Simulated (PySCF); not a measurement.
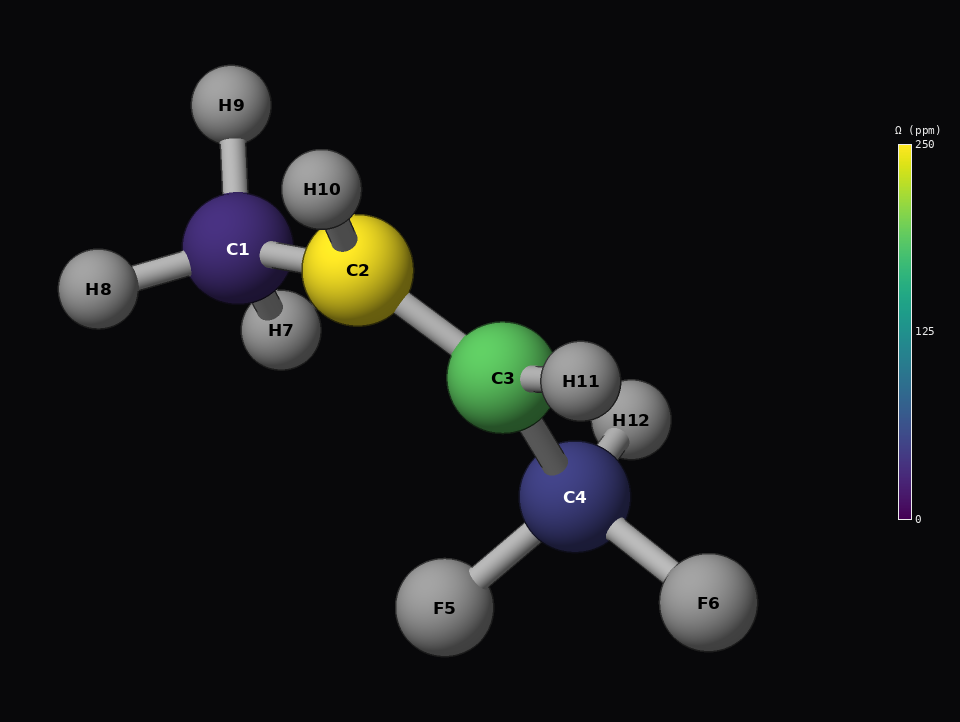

The C atoms are coloured by the span of their shielding tensor. The geometry was computed by an optimisation with PBE0-D3(BJ)/def2-SVP. No frequency run is at hand to confirm it as a minimum. Properties computed with GIAO LDA/pcSseg-2 NMR shielding, non-relativistic, gas phase (PySCF 2.14.0). Principal shieldings σ11 ≤ σ22 ≤ σ33, span Ω = σ33 − σ11, skew κ = 3(σiso − σ22)/Ω.

Which C atom has the most anisotropic shielding?

Answer. C2, with a span of 250 ppm.

Give the shielding tensors of the C atoms.

```
atom    σ11    σ22    σ33   σiso      Ω      κ
  C1  143.9  164.1  179.0  162.3   35.2  −0.15
  C2  −92.6   18.8  157.0   27.7  249.6   0.11
  C3  −67.6   57.1  120.0   36.5  187.6  −0.33
  C4   26.9   52.7   76.0   51.9   49.2  −0.05
```

Shieldings and span in ppm.

Timing: the LDA/pcSseg-2 NMR shielding run behind this (12 atoms in its input) took 62 s of wall time on one thread of Arm Neoverse N1, with a peak memory of 1 GiB. The host was shared, so the time is rough.
